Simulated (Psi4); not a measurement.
# H2S (hydrogen sulfide) at HF/def2-SVP (density fitting with cc-pvdz-jkfit, sweep point 2)

What is the vertical ionisation energy of H2S (hydrogen sulfide) at HF/def2-SVP (density fitting with cc-pvdz-jkfit, sweep point 2)? 

The calculation is run with Psi4 1.11.

2 further runs of the same task are left out: 2 set aside as unsound or not needed.

## 1. Starting point

H2S: 3 atoms, total charge 0, spin state singlet. As SMILES, `S`. Geometry: relaxed at PBE0-D4/def2-TZVP.

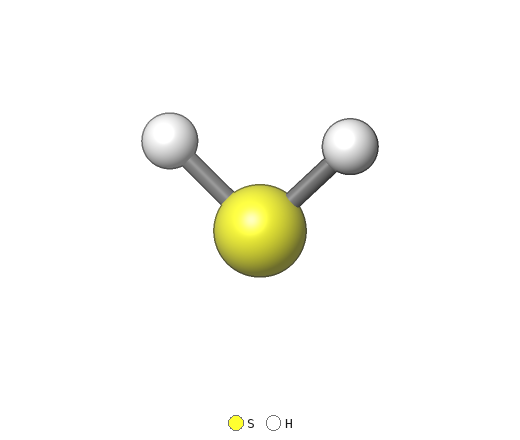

Viewed from a chosen angle; sulfur yellow, hydrogen white.

## 2. A single-point energy at HF/def2-SVP (density fitting with cc-pvdz-jkfit, sweep point 2)

job.py reads:

```python
import psi4

psi4.set_memory(1600000000)
psi4.set_num_threads(1)
psi4.set_output_file('psi4.out', False)

mol = psi4.geometry("""
0 1
S      0.495500    -0.280600     0.243900
H      0.097900     0.997700     0.162400
H     -0.593400    -0.717100    -0.406300
symmetry c1
""")

psi4.set_options({
    'basis': 'def2-SVP',
    'puream': True,
    'scf_type': 'df',
    'df_basis_scf': 'cc-pvdz-jkfit',
})

energy_value, wavefunction = psi4.energy('hf', return_wfn=True)
print(f'total energy {energy_value:.8f} hartree = {energy_value * 27.211386:.5f} eV')
for k, v in sorted(psi4.core.scalar_variables().items()):
    print(f'{k:45s} {v:18.10f}')
```

On the command line:

```sh
python job.py
```

psi4.out:

```text
Psi4 1.11 release

   => Loading Basis Set <=

    Name: DEF2-SVP
    Role: ORBITAL
    Keyword: BASIS

         ---------------------------------------------------------
                                   SCF
                              RHF Reference
                        1 Threads,   1525 MiB Core
         ---------------------------------------------------------

  ==> Geometry <==

    Molecular point group: c1
    Full point group: Cs

    Geometry (in Angstrom), charge = 0, multiplicity = 1:

       Center              X                  Y                   Z               Mass
    ------------   -----------------  -----------------  -----------------  -----------------
         S            0.049072072039    -0.025073673306    -0.000000000000    31.972071174400
         H           -0.338250508048     1.258966870818     0.000000000000     1.007825032230
         H           -1.218503620633    -0.463533891964     0.000000000000     1.007825032230

  Running in c1 symmetry.

  Rotational constants: A =     10.29695  B =      8.94035  C =      4.78541 [cm^-1]
  Rotational constants: A = 308694.88861  B = 268024.90861  C = 143462.94285 [MHz]
  Nuclear repulsion =   12.899079478906824

  Charge       = 0
  Multiplicity = 1
  Electrons    = 18
  Nalpha       = 9
  Nbeta        = 9

  ==> Algorithm <==

  SCF Algorithm Type is DF.
  DIIS enabled.
  MOM disabled.
  Fractional occupation disabled.
  Guess Type is SAD.
  Energy threshold   = 1.00e-06
  Density threshold  = 1.00e-06
  Integral threshold = 1.00e-12

  ==> Primary Basis <==

  Basis Set: DEF2-SVP
    Blend: DEF2-SVP
    Number of shells: 14
    Number of basis functions: 28
    Number of Cartesian functions: 29
    Spherical Harmonics?: true
    Max angular momentum: 2

   => Loading Basis Set <=

    Name: CC-PVDZ-JKFIT
    Role: JKFIT
    Keyword: DF_BASIS_SCF

  ==> Integral Setup <==

  DFHelper Memory: AOs need 0.001 GiB; user supplied 1.118 GiB.
  SCF_SUBTYPE=INCORE selected. In-core MEM_DF algorithm will be used.
  Using in-core AOs.

  ==> MemDFJK: Density-Fitted J/K Matrices <==

    J tasked:                   Yes
    K tasked:                   Yes
    wK tasked:                   No
    Memory [MiB]:              1144
    Algorithm:                 Core
    Schwarz Cutoff:           1E-12
    Mask sparsity (%):       0.0000
    Fitting Condition:        1E-10

   => Auxiliary Basis Set <=

  Basis Set: CC-PVDZ-JKFIT
    Blend: CC-PVDZ-JKFIT
    Number of shells: 54
    Number of basis functions: 158
    Number of Cartesian functions: 180
    Spherical Harmonics?: true
    Max angular momentum: 3

  Minimum eigenvalue in the overlap matrix is 3.4404973059E-02.
  Reciprocal condition number of the overlap matrix is 9.4430055602E-03.
    Using symmetric orthogonalization.

  ==> Pre-Iterations <==

  SCF Guess: Superposition of Atomic Densities via on-the-fly atomic UHF (no occupation information).

   -------------------------
    Irrep   Nso     Nmo
   -------------------------
     A         28      28
   -------------------------
    Total      28      28
   -------------------------

  ==> Iterations <==

                           Total Energy        Delta E     RMS |[F,P]|

   @DF-RHF iter SAD:  -398.30641425206613   -3.98306e+02   0.00000e+00
   @DF-RHF iter   1:  -398.53565952835345   -2.29245e-01   6.68976e-03 ADIIS/DIIS
   @DF-RHF iter   2:  -398.56427923968170   -2.86197e-02   2.17152e-03 ADIIS/DIIS
   @DF-RHF iter   3:  -398.56665797394453   -2.37873e-03   5.65068e-04 ADIIS/DIIS
   @DF-RHF iter   4:  -398.56701082501240   -3.52851e-04   7.97416e-05 DIIS
   @DF-RHF iter   5:  -398.56701710093910   -6.27593e-06   1.24514e-05 DIIS
   @DF-RHF iter   6:  -398.56701722855615   -1.27617e-07   2.37258e-06 DIIS
   @DF-RHF iter   7:  -398.56701723340615   -4.84999e-09   3.10396e-07 DIIS
  Energy and wave function converged.

  ==> Post-Iterations <==

    Orbital Energies [Eh]
    ---------------------

    Doubly Occupied:

       1A    -91.924509     2A     -8.958689     3A     -6.646718
       4A     -6.645623     5A     -6.643230     6A     -0.972760
       7A     -0.582911     8A     -0.492764     9A     -0.378483

    Virtual:

      10A      0.171659    11A      0.183845    12A      0.477664
      13A      0.583973    14A      0.624198    15A      0.815287
      16A      0.859176    17A      0.870710    18A      0.937328
      19A      0.974854    20A      1.004910    21A      1.225575
      22A      1.319529    23A      1.746042    24A      1.779358
      25A      1.885498    26A      1.957850    27A      2.478873
      28A      2.571134

    Final Occupation by Irrep:
              A
    DOCC [     9 ]
    NA   [     9 ]
    NB   [     9 ]

  @DF-RHF Final Energy:  -398.56701723340615

   => Energetics <=

    Nuclear Repulsion Energy =             12.8990794789068239
    One-Electron Energy =                -576.4408309769461312
    Two-Electron Energy =                 164.9747342646331276
    Total Energy =                       -398.5670172334061476

Computation Completed

Properties will be evaluated at   0.000000,   0.000000,   0.000000 [a0]

Properties computed using the SCF density matrix

 Multipole Moments:

 ------------------------------------------------------------------------------------
     Multipole            Electronic (a.u.)      Nuclear  (a.u.)        Total (a.u.)
 ------------------------------------------------------------------------------------

 L = 1.  Multiply by 2.5417464519 to convert [e a0] to [Debye]
 Dipole X            :          0.9903749           -1.4581145           -0.4677396
 Dipole Y            :         -0.5060093            0.7450325            0.2390232
 Dipole Z            :          0.0000000            0.0000000            0.0000000
 Magnitude           :                                                    0.5252737

 ------------------------------------------------------------------------------------

	total time  =          1 seconds =       0.02 minutes
```

Standard output:

```text
total energy -398.56701723 hartree = -10845.56095 eV
CURRENT ENERGY                                   -398.5670172334
CURRENT REFERENCE ENERGY                         -398.5670172334
DD SOLVATION ENERGY                                 0.0000000000
HF KINETIC ENERGY                                 398.4738837496
HF POTENTIAL ENERGY                              -797.0409009830
HF TOTAL ENERGY                                  -398.5670172334
HF VIRIAL RATIO                                     2.0002337254
NUCLEAR REPULSION ENERGY                           12.8990794789
ONE-ELECTRON ENERGY                              -576.4408309769
PCM POLARIZATION ENERGY                             0.0000000000
PE ENERGY                                           0.0000000000
SCF ITERATION ENERGY                             -398.5670172334
SCF ITERATIONS                                      7.0000000000
SCF TOTAL ENERGY                                 -398.5670172334
TWO-ELECTRON ENERGY                               164.9747342646
```

Wall time 1.6 s (1 thread of Intel Xeon Platinum 8488C (Sapphire Rapids), shared host); peak memory 0.18 GiB.

## 3. The doublet cation, same level

job.py reads:

```python
import psi4

psi4.set_memory(1600000000)
psi4.set_num_threads(1)
psi4.core.set_output_file('run.log', False)

mol = psi4.geometry("""
1 2
S      0.495500    -0.280600     0.243900
H      0.097900     0.997700     0.162400
H     -0.593400    -0.717100    -0.406300
symmetry c1
""")

options = {'basis': 'def2-SVP', 'reference': 'uhf', 'puream': True, 'scf_type': 'df', 'df_basis_scf': 'cc-pvdz-jkfit', 'maxiter': 150}
psi4.set_options(options)

energy_value = psi4.energy('hf', molecule=mol)
print(f'total energy {energy_value:.8f} hartree = {energy_value * 27.211386:.5f} eV')
for k, v in sorted(psi4.core.scalar_variables().items()):
    print(f'{k:45s} {v:18.10f}')
```

On the command line:

```sh
python job.py
```

run.log:

```text
=> Loading Basis Set <=

    Name: DEF2-SVP
    Role: ORBITAL
    Keyword: BASIS

         ---------------------------------------------------------
                                   SCF
                              UHF Reference
                        1 Threads,   1525 MiB Core
         ---------------------------------------------------------

  ==> Geometry <==

    Molecular point group: c1
    Full point group: Cs

    Geometry (in Angstrom), charge = 1, multiplicity = 2:

       Center              X                  Y                   Z               Mass
    ------------   -----------------  -----------------  -----------------  -----------------
         S            0.049072072039    -0.025073673306    -0.000000000000    31.972071174400
         H           -0.338250508048     1.258966870818     0.000000000000     1.007825032230
         H           -1.218503620633    -0.463533891964     0.000000000000     1.007825032230

  Running in c1 symmetry.

  Rotational constants: A =     10.29695  B =      8.94035  C =      4.78541 [cm^-1]
  Rotational constants: A = 308694.88861  B = 268024.90861  C = 143462.94285 [MHz]
  Nuclear repulsion =   12.899079478906824

  Charge       = 1
  Multiplicity = 2
  Electrons    = 17
  Nalpha       = 9
  Nbeta        = 8

  ==> Algorithm <==

  SCF Algorithm Type is DF.
  DIIS enabled.
  MOM disabled.
  Fractional occupation disabled.
  Guess Type is SAD.
  Energy threshold   = 1.00e-06
  Density threshold  = 1.00e-06
  Integral threshold = 1.00e-12

  ==> Primary Basis <==

  Basis Set: DEF2-SVP
    Blend: DEF2-SVP
    Number of shells: 14
    Number of basis functions: 28
    Number of Cartesian functions: 29
    Spherical Harmonics?: true
    Max angular momentum: 2

   => Loading Basis Set <=

    Name: CC-PVDZ-JKFIT
    Role: JKFIT
    Keyword: DF_BASIS_SCF

  ==> Integral Setup <==

  DFHelper Memory: AOs need 0.001 GiB; user supplied 1.118 GiB.
  SCF_SUBTYPE=INCORE selected. In-core MEM_DF algorithm will be used.
  Using in-core AOs.

  ==> MemDFJK: Density-Fitted J/K Matrices <==

    J tasked:                   Yes
    K tasked:                   Yes
    wK tasked:                   No
    Memory [MiB]:              1144
    Algorithm:                 Core
    Schwarz Cutoff:           1E-12
    Mask sparsity (%):       0.0000
    Fitting Condition:        1E-10

   => Auxiliary Basis Set <=

  Basis Set: CC-PVDZ-JKFIT
    Blend: CC-PVDZ-JKFIT
    Number of shells: 54
    Number of basis functions: 158
    Number of Cartesian functions: 180
    Spherical Harmonics?: true
    Max angular momentum: 3

  Minimum eigenvalue in the overlap matrix is 3.4404973059E-02.
  Reciprocal condition number of the overlap matrix is 9.4430055602E-03.
    Using symmetric orthogonalization.

  ==> Pre-Iterations <==

  SCF Guess: Superposition of Atomic Densities via on-the-fly atomic UHF (no occupation information).

   -------------------------
    Irrep   Nso     Nmo
   -------------------------
     A         28      28
   -------------------------
    Total      28      28
   -------------------------

  ==> Iterations <==

                           Total Energy        Delta E     RMS |[F,P]|

   @DF-UHF iter SAD:  -398.30641425206613   -3.98306e+02   0.00000e+00
   @DF-UHF iter   1:  -398.18876262810369    1.17652e-01   7.59420e-03 DIIS/ADIIS
   @DF-UHF iter   2:  -398.22617581215951   -3.74132e-02   1.82084e-03 DIIS/ADIIS
   @DF-UHF iter   3:  -398.22837721995586   -2.20141e-03   5.77589e-04 DIIS/ADIIS
   @DF-UHF iter   4:  -398.22869161831312   -3.14398e-04   1.63597e-04 DIIS/ADIIS
   @DF-UHF iter   5:  -398.22872300237486   -3.13841e-05   5.52569e-05 DIIS
   @DF-UHF iter   6:  -398.22872763608467   -4.63371e-06   2.62520e-05 DIIS
   @DF-UHF iter   7:  -398.22872906932378   -1.43324e-06   1.00232e-05 DIIS
   @DF-UHF iter   8:  -398.22872930588437   -2.36561e-07   2.71286e-06 DIIS
   @DF-UHF iter   9:  -398.22872931932818   -1.34438e-08   3.95128e-07 DIIS
  Energy and wave function converged.

  ==> Post-Iterations <==

   @Spin Contamination Metric:   1.117506469E-02
   @S^2 Expected:                7.500000000E-01
   @S^2 Observed:                7.611750647E-01
   @S   Expected:                5.000000000E-01
   @S   Observed:                5.000000000E-01

    Orbital Energies [Eh]
    ---------------------

    Alpha Occupied:

       1A    -92.335855     2A     -9.368098     3A     -7.069796
       4A     -7.050786     5A     -7.049020     6A     -1.371001
       7A     -0.926107     8A     -0.847237     9A     -0.806852

    Alpha Virtual:

      10A     -0.109594    11A     -0.100111    12A      0.199023
      13A      0.236121    14A      0.314973    15A      0.453649
      16A      0.455896    17A      0.465725    18A      0.548217
      19A      0.639177    20A      0.677939    21A      0.852234
      22A      0.979528    23A      1.436588    24A      1.450516
      25A      1.556336    26A      1.640064    27A      2.150665
      28A      2.242266

    Beta Occupied:

       1A    -92.325448     2A     -9.356838     3A     -7.043884
       4A     -7.043541     5A     -7.025876     6A     -1.279339
       7A     -0.915504     8A     -0.822063

    Beta Virtual:

       9A     -0.301538    10A     -0.102182    11A     -0.081731
      12A      0.199724    13A      0.295153    14A      0.336031
      15A      0.468775    16A      0.542304    17A      0.552321
      18A      0.647788    19A      0.655067    20A      0.688165
      21A      0.901925    22A      0.984459    23A      1.433037
      24A      1.459771    25A      1.565914    26A      1.639609
      27A      2.154181    28A      2.245999

    Final Occupation by Irrep:
              A
    DOCC [     8 ]
    SOCC [     1 ]
    NA   [     9 ]
    NB   [     8 ]

  @DF-UHF Final Energy:  -398.22872931932818

   => Energetics <=

    Nuclear Repulsion Energy =             12.8990794789068239
    One-Electron Energy =                -569.6183669065668482
    Two-Electron Energy =                 158.4905581083318395
    Total Energy =                       -398.2287293193281812

  UHF NO Occupations:
  HONO-2 :    7  A 1.9992439
  HONO-1 :    8  A 1.9954020
  HONO-0 :    9  A 1.0000000
  LUNO+0 :   10  A 0.0045980
  LUNO+1 :   11  A 0.0007561
  LUNO+2 :   12  A 0.0002432
  LUNO+3 :   13  A 0.0000012

Computation Completed

Properties will be evaluated at   0.000000,   0.000000,   0.000000 [a0]

Properties computed using the SCF density matrix

 Multipole Moments:

 ------------------------------------------------------------------------------------
     Multipole            Electronic (a.u.)      Nuclear  (a.u.)        Total (a.u.)
 ------------------------------------------------------------------------------------

 L = 1.  Multiply by 2.5417464519 to convert [e a0] to [Debye]
 Dipole X            :          0.7760271           -1.4581145           -0.6820874
 Dipole Y            :         -0.3965248            0.7450325            0.3485076
 Dipole Z            :          0.0000000            0.0000000            0.0000000
 Magnitude           :                                                    0.7659640

 ------------------------------------------------------------------------------------

	total time  =          0 seconds =       0.00 minutes
```

Standard output:

```text
total energy -398.22872932 hartree = -10836.35567 eV
CURRENT ENERGY                                   -398.2287293193
CURRENT REFERENCE ENERGY                         -398.2287293193
DD SOLVATION ENERGY                                 0.0000000000
HF KINETIC ENERGY                                 398.1724175160
HF POTENTIAL ENERGY                              -796.4011468353
HF TOTAL ENERGY                                  -398.2287293193
HF VIRIAL RATIO                                     2.0001414257
NUCLEAR REPULSION ENERGY                           12.8990794789
ONE-ELECTRON ENERGY                              -569.6183669066
PCM POLARIZATION ENERGY                             0.0000000000
PE ENERGY                                           0.0000000000
SCF ITERATION ENERGY                             -398.2287293193
SCF ITERATIONS                                      9.0000000000
SCF TOTAL ENERGY                                 -398.2287293193
TWO-ELECTRON ENERGY                               158.4905581083
```

Run time: 1.5 s. Hardware: 1 thread of Intel Xeon Platinum 8488C (Sapphire Rapids), shared host; peak memory 0.18 GiB.

## 4. Summary of results

Level: HF/def2-SVP (density fitting with cc-pvdz-jkfit, sweep point 2).

| quantity | value |
| --- | --- |
| singlet H2S: total energy | -398.56702 Eh |
| singlet H2S: dipole moment | 1.34 D |
| singlet H2S: HOMO energy | -10.30 eV |
| singlet H2S: LUMO energy | 4.67 eV |
| singlet H2S: HOMO–LUMO gap | 14.97 eV |
| doublet cation: total energy | -398.22873 Eh |
| doublet cation: HOMO energy (highest over α and β) | -21.96 eV |
| doublet cation: LUMO energy (lowest over α and β) | -8.21 eV |
| doublet cation: ⟨S²⟩ | 0.761 |
| vertical ionisation energy (to the doublet cation) | 9.205 eV |

What this shows: The vertical ionisation energy comes to 9.21 eV (212 kcal/mol). −ε(HOMO) before ionisation, 10.30 eV, is 1.09 eV above this ionisation energy.
